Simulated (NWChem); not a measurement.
Single-point calculation, with input and output: GeH$_{4}$O$_{2}$ (part 1 of 2)

GeH$_{4}$O$_{2}$, computed with MP2/cc-pVDZ, RHF (NWChem 7.3.0).

A bond length was changed on purpose from its optimised value.

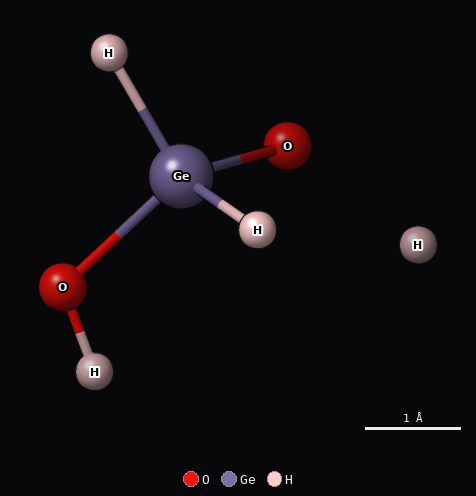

Figure 1. The structure as given in the input (ball-and-stick view, seen at a tilt). Sticks mark near contacts. Bond lengths as drawn: Ge–H 1.52 to 1.54 Å, Ge–O 1.77 to 1.78 Å and H–O 0.96 Å.

The input
```
start geh4o2
title "GeH4O2"
memory stack 880 mb heap 220 mb global 1100 mb

geometry units angstrom noautosym nocenter noautoz
load geh4o2.xyz
end

basis spherical bse
O library cc-pVDZ
Ge library cc-pVDZ
H library cc-pVDZ
end

scf
thresh 1e-08
maxiter 80
print medium
end

mp2
freeze core 11
tight
end

task mp2 energy
```

File geh4o2.xyz
```
7
GeH4O2
O     -1.376424    -0.413840     0.584632
Ge     0.138376     0.379160     1.063832
O      1.462276    -0.796740     1.159132
H     -1.634900    -0.418700    -1.122100
H      0.478276     1.462660     0.019432
H     -0.057624     0.865260     2.495832
H      1.740476    -1.133040     0.304732
```

Hardware: 1 thread of Intel Xeon (Granite Rapids), 16 GiB of memory available, shared host.

Launch command:
```bash
nwchem geh4o2.nw > geh4o2.out
```

Output
```
Northwest Computational Chemistry Package (NWChem) 7.3.0
             --------------------------------------------------------

           Job information
           ---------------

    nwchem branch   = 7.3.0
    use scalapack   = T
    input           = geh4o2.nw
    prefix          = geh4o2.
    data base       = ./geh4o2.db
    status          = startup
    nproc           =        1

           Memory information
           ------------------

    heap     =     28835836 doubles =      220.0 Mbytes
    stack    =    115343361 doubles =      880.0 Mbytes
    global   =    144179200 doubles =     1100.0 Mbytes (distinct from heap & stack)
    total    =    288358397 doubles =     2200.0 Mbytes
    verify   = yes
    hardfail = no

           Directory information
           ---------------------

  0 permanent = .
  0 scratch   = .

                                NWChem Input Module
                                -------------------

                                      GeH4O2
                                      ------

 Scaling coordinates for geometry "geometry" by  1.889725989
 (inverse scale =  0.529177249)

                             Geometry "geometry" -> ""
                             -------------------------

 Output coordinates in angstroms (scale by  1.889725989 to convert to a.u.)

  No.       Tag          Charge          X              Y              Z
 ---- ---------------- ---------- -------------- -------------- --------------
    1 O                    8.0000    -1.37642400    -0.41384000     0.58463200
    2 Ge                  32.0000     0.13837600     0.37916000     1.06383200
    3 O                    8.0000     1.46227600    -0.79674000     1.15913200
    4 H                    1.0000    -1.63490000    -0.41870000    -1.12210000
    5 H                    1.0000     0.47827600     1.46266000     0.01943200
    6 H                    1.0000    -0.05762400     0.86526000     2.49583200
    7 H                    1.0000     1.74047600    -1.13304000     0.30473200

      Atomic Mass
      -----------

      O                 15.994910
      Ge                73.921900
      H                  1.007825

 Effective nuclear repulsion energy (a.u.)     216.0148693345

            Nuclear Dipole moment (a.u.)
            ----------------------------
        X                 Y               Z
 ---------------- ---------------- ----------------
    10.6600879208     6.0937238063    93.9016786794

            XYZ format geometry
            -------------------
     7
 geometry
 O                    -1.37642400    -0.41384000     0.58463200
 Ge                    0.13837600     0.37916000     1.06383200
 O                     1.46227600    -0.79674000     1.15913200
 H                    -1.63490000    -0.41870000    -1.12210000
 H                     0.47827600     1.46266000     0.01943200
 H                    -0.05762400     0.86526000     2.49583200
 H                     1.74047600    -1.13304000     0.30473200

 ==============================================================================
                                internuclear distances
 ------------------------------------------------------------------------------
       center one      |      center two      | atomic units |  angstroms
 ------------------------------------------------------------------------------
    2 Ge               |   1 O                |     3.35558  |     1.77570
    3 O                |   2 Ge               |     3.35102  |     1.77328
    5 H                |   2 Ge               |     2.91550  |     1.54281
    6 H                |   2 Ge               |     2.88165  |     1.52490
    7 H                |   3 O                |     1.81305  |     0.95942
 ------------------------------------------------------------------------------
                         number of included internuclear distances:          5
 ==============================================================================

 ==============================================================================
                                 internuclear angles
 ------------------------------------------------------------------------------
        center 1       |       center 2       |       center 3       |  degrees
 ------------------------------------------------------------------------------
    1 O                |   2 Ge               |   3 O                |   110.81
    1 O                |   2 Ge               |   5 H                |   108.60
    1 O                |   2 Ge               |   6 H                |   106.63
    3 O                |   2 Ge               |   5 H                |   109.73
    3 O                |   2 Ge               |   6 H                |   104.88
    5 H                |   2 Ge               |   6 H                |   116.11
    2 Ge               |   3 O                |   7 H                |   113.64
 ------------------------------------------------------------------------------
                            number of included internuclear angles:          7
 ==============================================================================

                      Basis "ao basis" -> "" (spherical)
                      -----
  [basis functions not shown]

 Summary of "ao basis" -> "" (spherical)
 ------------------------------------------------------------------------------
       Tag                 Description            Shells   Functions and Types
 ---------------- ------------------------------  ------  ---------------------
 O                          cc-pVDZ                  6       14   3s2p1d
 Ge                         cc-pVDZ                 11       27   5s4p2d
 H                          cc-pVDZ                  3        5   2s1p

                                 NWChem SCF Module
                                 -----------------

                                      GeH4O2

  ao basis        = "ao basis"
  functions       =    75
  atoms           =     7
  closed shells   =    26
  open shells     =     0
  charge          =   0.00
  wavefunction    = RHF
  input vectors   = atomic
  output vectors  = ./geh4o2.movecs
  use symmetry    = F
  symmetry adapt  = F

 Summary of "ao basis" -> "ao basis" (spherical)
 ------------------------------------------------------------------------------
       Tag                 Description            Shells   Functions and Types
 ---------------- ------------------------------  ------  ---------------------
 O                          cc-pVDZ                  6       14   3s2p1d
 Ge                         cc-pVDZ                 11       27   5s4p2d
 H                          cc-pVDZ                  3        5   2s1p

 Forming initial guess at       0.1s

      Superposition of Atomic Density Guess
      -------------------------------------

 Sum of atomic energies:       -2226.80168718

      Non-variational initial energy
      ------------------------------

 Total energy =   -2227.069479
 1-e energy   =   -3532.879497
 2-e energy   =    1089.795149
 HOMO         =      -0.372477
 LUMO         =      -0.120956

 Starting SCF solution at       2.4s

 ----------------------------------------------
         Quadratically convergent ROHF

 Convergence threshold     :          1.000E-08
 Maximum no. of iterations :           80
 Final Fock-matrix accuracy:          1.000E-10
 ----------------------------------------------

              iter       energy          gnorm     gmax       time
             ----- ------------------- --------- --------- --------
                 1    -2227.1000915851  1.49D+00  3.22D-01      5.3
                 2    -2227.2378167452  4.20D-01  1.02D-01     11.1
                 3    -2227.2534442966  1.81D-01  5.25D-02     14.0
                 4    -2227.2573487919  1.15D-02  2.62D-03     24.4
                 5    -2227.2573710046  9.05D-05  2.24D-05     42.8
                 6    -2227.2573710063  4.19D-09  1.19D-09     78.3

       Final RHF  results
       ------------------

         Total SCF energy =  -2227.257371006263
      One-electron energy =  -3534.853201251917
      Two-electron energy =   1091.580960911198
 Nuclear repulsion energy =    216.014869334456

        Time for solution =     75.9s

             Final eigenvalues
             -----------------

              1
    1 -405.3179
    2  -52.2179
    3  -46.3071
    4  -46.3070
    5  -46.3067
    6  -20.5995
    7  -20.5516
    8   -7.2413
    9   -5.2175
   10   -5.2168
   11   -5.2155
   12   -1.6923
   13   -1.6893
   14   -1.6837
   15   -1.6810
   16   -1.6807
   17   -1.3139
   18   -1.2462
   19   -0.7387
   20   -0.6347
   21   -0.5474
   22   -0.5427
   23   -0.5067
   24   -0.4793
   25   -0.4761
   26   -0.4342
   27    0.0071
   28    0.1631
   29    0.1889
   30    0.2029
   31    0.2507
   32    0.2600
   33    0.3993
   34    0.4334
   35    0.5185
   36    0.5358

                       ROHF Final Molecular Orbital Analysis
                       -------------------------------------

 Vector   17  Occ=2.000000D+00  E=-1.313884D+00
              MO Center=  1.3D+00, -7.5D-01,  1.0D+00, r^2= 7.8D-01
   Bfn.  Coefficient  Atom+Function         Bfn.  Coefficient  Atom+Function
  ----- ------------  ---------------      ----- ------------  ---------------
    44      0.443717  3 O  s                 43      0.429106  3 O  s
    71      0.188559  7 H  s

 Vector   18  Occ=2.000000D+00  E=-1.246202D+00
              MO Center= -1.2D+00, -3.6D-01,  6.2D-01, r^2= 8.3D-01
   Bfn.  Coefficient  Atom+Function         Bfn.  Coefficient  Atom+Function
  ----- ------------  ---------------      ----- ------------  ---------------
     3      0.522469  1 O  s                  2      0.452273  1 O  s

 Vector   19  Occ=2.000000D+00  E=-7.387479D-01
              MO Center=  5.6D-01, -4.6D-02,  1.1D+00, r^2= 2.5D+00
   Bfn.  Coefficient  Atom+Function         Bfn.  Coefficient  Atom+Function
  ----- ------------  ---------------      ----- ------------  ---------------
    18      0.404867  2 Ge s                 71     -0.227649  7 H  s
    46      0.203398  3 O  py                45     -0.195132  3 O  px
    47      0.158283  3 O  pz                66      0.158059  6 H  s
```

Timing: the NWChem run behind this (7 atoms in its input) took 88 s (wall time) on one thread of Intel Xeon 6975P-C (Granite Rapids). The machine was shared, so the time is rough.
